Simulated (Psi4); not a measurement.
# C2H3Cl2Si (SMILES [H]/[C]=C/[SiH](Cl)Cl): a chain of runs

Wanted: a series of 8 runs (UB3LYP-D3(BJ)/def2-SVP) of C2H3Cl2Si. 

The calculation is run with Psi4 1.11.

### Step 1. The system as given

C2H3Cl2Si: 8 atoms, total charge 0, spin state doublet. As SMILES, `[H]/[C]=C/[SiH](Cl)Cl`. The shape is that of a PBE0-D4/def2-TZVP optimisation. This is one conformer, not always the lowest.

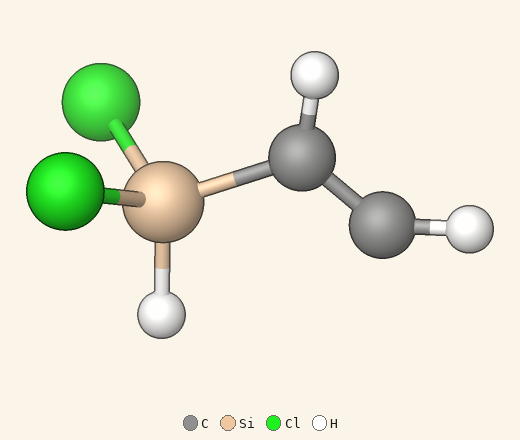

Viewed from a chosen angle; carbon grey, silicon light orange, chlorine green, hydrogen white.

### Step 2. The energy at UB3LYP-D3(BJ)/def2-SVP (density fitting) (run 1)

c2h3cl2si.xyz

```xyz
8
C2H3Cl2Si
C     -0.467200     1.549800     0.659300
C     -0.193600     0.279100     0.737900
Si     0.301600    -0.635800    -0.791100
Cl    -1.013100    -2.166600    -1.130900
Cl     2.164100    -1.443500    -0.534600
H     -0.772500     2.376400     1.285600
H     -0.249600    -0.262100     1.689000
H      0.322500     0.245600    -1.971100
```

job.py

```python
import psi4

psi4.set_memory(1600000000)
psi4.set_num_threads(1)
psi4.set_output_file('output.dat', False)

with open('c2h3cl2si.xyz') as f:
    atoms = ''.join(f.readlines()[2:])
mol = psi4.geometry('0 2\n' + atoms + 'symmetry c1')

psi4.set_options({
    'reference': 'uks',
})

energy_value = psi4.energy('b3lyp-d3(bj)/def2-SVP')
print('E =', round(energy_value, 9))
for k, v in sorted(psi4.core.scalar_variables().items()):
    print(f'{k:45s} {v:18.10f}')
```

Launch:

```bash
python job.py
```

output.dat:

```text
[...]
  Running in c1 symmetry.
[...]
  Nuclear repulsion =  320.208070289993145
[...]
  Multiplicity = 2
[...]
  Nalpha       = 32
  Nbeta        = 31
[...]
    Number of basis functions: 97
[...]
   @DF-UKS iter   1: -1287.32199186925368   -1.18642e-01   6.14831e-03 DIIS/ADIIS
[...]
   @DF-UKS iter  10: -1287.53294278009503   -3.78281e-07   8.26683e-07 DIIS
[...]
   @S^2 Observed:                7.592493000E-01
[...]
  @DF-UKS Final Energy: -1287.53294278009503
   => Energetics <=
    Nuclear Repulsion Energy =            320.2080702899931453
    One-Electron Energy =               -2413.4333520044438046
    Two-Electron Energy =                 877.7789139614234273
    DFT Exchange-Correlation Energy =     -72.0703627477294617
    Empirical Dispersion Energy =          -0.0162122793380244
    VV10 Nonlocal Energy =                  0.0000000000000000
    Total Energy =                      -1287.5329427800950270
[...]
 Multipole Moments:
 ------------------------------------------------------------------------------------
     Multipole            Electronic (a.u.)      Nuclear  (a.u.)        Total (a.u.)
 ------------------------------------------------------------------------------------
 L = 1.  Multiply by 2.5417464519 to convert [e a0] to [Debye]
 Dipole X            :          1.7992012           -2.0245910           -0.2253898
 Dipole Y            :         -5.8556165            6.4645848            0.6089683
 Dipole Z            :         -2.4881315            2.9508440            0.4627126
 Magnitude           :                                                    0.7973368
[...]
```

Standard output:

```text
E = -1287.53294278
B3LYP-D3(BJ) DISPERSION CORRECTION ENERGY          -0.0162122793
CURRENT ENERGY                                  -1287.5329427801
CURRENT REFERENCE ENERGY                        -1287.5329427801
DD SOLVATION ENERGY                                 0.0000000000
DFT FUNCTIONAL TOTAL ENERGY                     -1287.5167305008
DFT TOTAL ENERGY                                -1287.5329427801
DFT VV10 ENERGY                                     0.0000000000
DFT XC ENERGY                                     -72.0703627477
DISPERSION CORRECTION ENERGY                       -0.0162122793
GRID ELECTRONS ALPHA                               32.0000000478
GRID ELECTRONS BETA                                30.9999967835
GRID ELECTRONS TOTAL                               62.9999968313
NUCLEAR REPULSION ENERGY                          320.2080702900
ONE-ELECTRON ENERGY                             -2413.4333520044
PCM POLARIZATION ENERGY                             0.0000000000
PE ENERGY                                           0.0000000000
SCF ITERATION ENERGY                            -1287.5329427801
SCF ITERATIONS                                     10.0000000000
SCF TOTAL ENERGY                                -1287.5329427801
TWO-ELECTRON ENERGY                               877.7789139614
XC GRID RADIAL POINTS                              75.0000000000
XC GRID SPHERICAL POINTS                          302.0000000000
XC GRID TOTAL POINTS                           170598.0000000000
```

Wall time 36 s (1 thread of Intel Xeon at 2.50GHz (Skylake/Cascade Lake), shared host); peak memory 0.62 GiB.

### Step 3. The distorted shape: a single-point energy at UB3LYP-D3(BJ)/def2-SVP (density fitting) (run 2)

calc.py

```python
import psi4

psi4.set_memory('1600 MB')
psi4.set_num_threads(1)
psi4.core.set_output_file('run.log', False)

molecule = psi4.geometry("""
0 2
C     -0.74248662     2.66931374     0.81241027
C     -0.22545755     0.26803875     0.96094274
Si     0.56994140    -1.20148787    -1.49496234
Cl    -1.91448154    -4.09428062    -2.13709127
Cl     4.08955631    -2.72781966    -1.01024759
H     -1.31942001     4.23136135     1.99594574
H     -0.33128222    -0.75468103     2.75826126
H      0.60943668     0.46411674    -3.72483916
units bohr
symmetry c1
""")

psi4.set_options({
    'basis': 'def2-SVP',
    'reference': 'uks',
})

psi4.set_options({'reference': 'uhf', 'stability_analysis': 'follow', 'max_attempts': 5})
psi4.energy("scf")
psi4.set_options({'reference': 'uks', 'stability_analysis': 'none', 'guess': 'read', 'guess_mix': False})

e = psi4.energy("b3lyp-d3bj2b", molecule=molecule)
print(f'b3lyp-d3bj2b energy: {e:.10f} Eh')
```

Launch:

```bash
python calc.py
```

run.log:

```text
[...]
  Running in c1 symmetry.
[...]
  Nuclear repulsion =  331.142588286973364
[...]
  Multiplicity = 2
[...]
  Nalpha       = 32
  Nbeta        = 31
[...]
    Number of basis functions: 97
[...]
   @DF-UHF iter   1: -1284.86415962915930   -1.29104e-01   3.53882e-03 DIIS/ADIIS
[...]
   @DF-UKS iter   9: -1287.48478038701455   -2.21819e-08   3.92946e-07 DIIS
[...]
   @S^2 Observed:                7.592001371E-01
[...]
  @DF-UKS Final Energy: -1287.48478038701455
   => Energetics <=
    Nuclear Repulsion Energy =            331.1425882869733641
    One-Electron Energy =               -2435.3626804535638257
    Two-Electron Energy =                 888.9185181081079463
    DFT Exchange-Correlation Energy =     -72.1662026068575102
    Empirical Dispersion Energy =          -0.0170037216746263
    VV10 Nonlocal Energy =                  0.0000000000000000
    Total Energy =                      -1287.4847803870145526
[...]
 Multipole Moments:
 ------------------------------------------------------------------------------------
     Multipole            Electronic (a.u.)      Nuclear  (a.u.)        Total (a.u.)
 ------------------------------------------------------------------------------------
 L = 1.  Multiply by 2.5417464519 to convert [e a0] to [Debye]
 Dipole X            :          1.5803231           -1.9008178           -0.3204947
 Dipole Y            :         -5.3930770            6.2359077            0.8428306
 Dipole Z            :         -1.8825129            2.5686753            0.6861625
 Magnitude           :                                                    1.1330928
[...]
```

Standard output:

```text
b3lyp-d3bj2b energy: -1287.4847803870 Eh
```

Run time: 44 s. Hardware: 1 thread of Intel Xeon at 2.50GHz (Skylake/Cascade Lake), shared host; peak memory 0.63 GiB.

Runs 3 to 7 aren't shown in full; the table further down has their settings and results.

### Step 4. The distorted shape: a single-point energy at UB3LYP-D3(BJ)/def2-SVP (density fitting) (run 8)

c2h3cl2si.dat

```
memory 1600 MB

molecule {
  0 2
  C
  C 1 R2
  Si 2 R3 1 A3
  Cl 3 R4 2 A4 1 D4
  Cl 3 R5 4 A5 2 D5
  H 1 R6 2 A6 3 D6
  H 2 R7 1 A7 6 D7
  H 3 R8 5 A8 4 D8

  R2 = 1.302196
  R3 = 5.5481
  A3 = 119.28173
  R4 = 2.046277
  A4 = 109.59354
  D4 = -120.81696
  R5 = 2.046235
  A5 = 108.07851
  D5 = 119.38394
  R6 = 1.081077
  A6 = 140.39715
  D6 = -179.99315
  R7 = 1.09573
  A7 = 121.57576
  D7 = 0.00372
  R8 = 1.472991
  A8 = 108.88665
  D8 = -118.13787
  symmetry c1
}

set {
  basis def2-SVP
  reference uks
}

set reference uhf
set stability_analysis follow
set max_attempts 5
energy('scf')
set reference uks
set stability_analysis none
set guess read
set guess_mix false

e_tot = energy('b3lyp-d3bj2b')
print_variables()
```

Launch:

```bash
psi4 -i c2h3cl2si.dat -o c2h3cl2si.out -n 1
```

c2h3cl2si.out:

```text
[...]
  Running in c1 symmetry.
[...]
  Nuclear repulsion =  258.426627609451771
[...]
  Multiplicity = 2
[...]
  Nalpha       = 32
  Nbeta        = 31
[...]
    Number of basis functions: 97
[...]
   @DF-UHF iter   1: -1284.78641613746572   -1.10467e+00   3.04232e-03 DIIS/ADIIS
[...]
   @DF-UKS iter  15: -1287.41758462280404   -4.09696e-07   4.84272e-07 DIIS
[...]
   @S^2 Observed:                7.515569096E-01
[...]
  @DF-UKS Final Energy: -1287.41758462280404
   => Energetics <=
    Nuclear Repulsion Energy =            258.4266276094517139
    One-Electron Energy =               -2290.0345764776566284
    Two-Electron Energy =                 816.1250569816138523
    DFT Exchange-Correlation Energy =     -71.9241041884959316
    Empirical Dispersion Energy =          -0.0105885477171526
    VV10 Nonlocal Energy =                  0.0000000000000000
    Total Energy =                      -1287.4175846228040427
[...]
 Multipole Moments:
 ------------------------------------------------------------------------------------
     Multipole            Electronic (a.u.)      Nuclear  (a.u.)        Total (a.u.)
 ------------------------------------------------------------------------------------
 L = 1.  Multiply by 2.5417464519 to convert [e a0] to [Debye]
 Dipole X            :          0.0022313           -0.0023879           -0.0001565
 Dipole Y            :         -8.1312074            8.7840136            0.6528062
 Dipole Z            :          8.8617828           -9.5694397           -0.7076569
 Magnitude           :                                                    0.9627743
[...]
```

It took 49 s on 1 thread of Intel Xeon at 2.50GHz (Skylake/Cascade Lake), shared host; peak memory 0.52 GiB.

### Step 5. The series

| run | start | partner | energy (Eh) | dipole moment (D) | HOMO energy (eV) | LUMO energy (eV) | wall time |
| --- | --- | --- | --- | --- | --- | --- | --- |
| 1 | – | base | -1287.532943 | 2.03 | -6.74 | -2.60 | 36 s |
| 2 | stable UHF solution | C2–Si3 1.57 Å | -1287.484780 | 2.88 | -7.21 | -2.92 | 44 s |
| 3 | stable UHF solution | C2–Si3 2.13 Å | -1287.516863 | 1.36 | -6.34 | -2.44 | 46 s |
| 4 | stable UHF solution | C2–Si3 2.40 Å | -1287.486588 | 0.99 | -6.04 | -2.56 | 45 s |
| 5 | stable UHF solution | C2–Si3 2.77 Å | -1287.451694 | 1.10 | -5.86 | -2.98 | 39 s |
| 6 | stable UHF solution | C2–Si3 3.33 Å | -1287.427629 | 1.93 | -5.92 | -3.18 | 42 s |
| 7 | stable UHF solution | C2–Si3 4.07 Å | -1287.420042 | 2.47 | -6.04 | -3.17 | 48 s |
| 8 | stable UHF solution | C2–Si3 5.55 Å | -1287.417585 | 2.45 | -6.17 | -3.19 | 49 s |

### Step 6. What came out

| quantity | value |
| --- | --- |
| distorted shape, run 8: total energy | -1287.41758 Eh |
| distorted shape, run 8: dipole moment | 2.45 D |
| distorted shape, run 8: HOMO energy (highest over α and β) | -6.17 eV |
| distorted shape, run 8: LUMO energy (lowest over α and β) | -3.19 eV |
| distorted shape, run 8: dispersion energy | -27.80 kJ/mol |
| distorted shape, run 8: ⟨S²⟩ | 0.752 |
| energy change with the C2–Si3 bond stretched from 1.849 to 2.127 Å | 0.438 eV |
| energy change with the C2–Si3 bond stretched from 1.849 to 4.069 Å | 3.072 eV |
| energy change with the C2–Si3 bond stretched from 1.849 to 3.329 Å | 2.866 eV |
| energy change with the C2–Si3 bond stretched from 1.849 to 2.774 Å | 2.211 eV |
| energy change with the C2–Si3 bond stretched from 1.849 to 5.548 Å | 3.139 eV |
| energy change with the C2–Si3 bond stretched from 1.849 to 2.404 Å | 1.261 eV |
| energy change with the C2–Si3 bond shortened from 1.849 to 1.572 Å | 1.311 eV |

With the C2–Si3 bond stretched from 1.849 to 2.127 Å the energy rises by 0.44 eV (10.1 kcal/mol). The first shape isn't relaxed at this level, so the change isn't measured from a minimum. With the C2–Si3 bond stretched from 1.849 to 4.069 Å the energy rises by 3.07 eV (296 kJ/mol). With the C2–Si3 bond stretched from 1.849 to 3.329 Å the energy rises by 2.87 eV (66 kcal/mol). With the C2–Si3 bond stretched from 1.849 to 2.774 Å the energy rises by 2.21 eV (213 kJ/mol). With the C2–Si3 bond stretched from 1.849 to 5.548 Å the energy rises by 3.14 eV (303 kJ/mol). With the C2–Si3 bond stretched from 1.849 to 2.404 Å the energy rises by 1.26 eV (122 kJ/mol). The lowest energy is that of run 1; the highest lies 3.139 eV above it. Spin contamination of the reference: run 6 ⟨S²⟩ = 0.86. All runs together took 5.8 min, the longest 49 s.
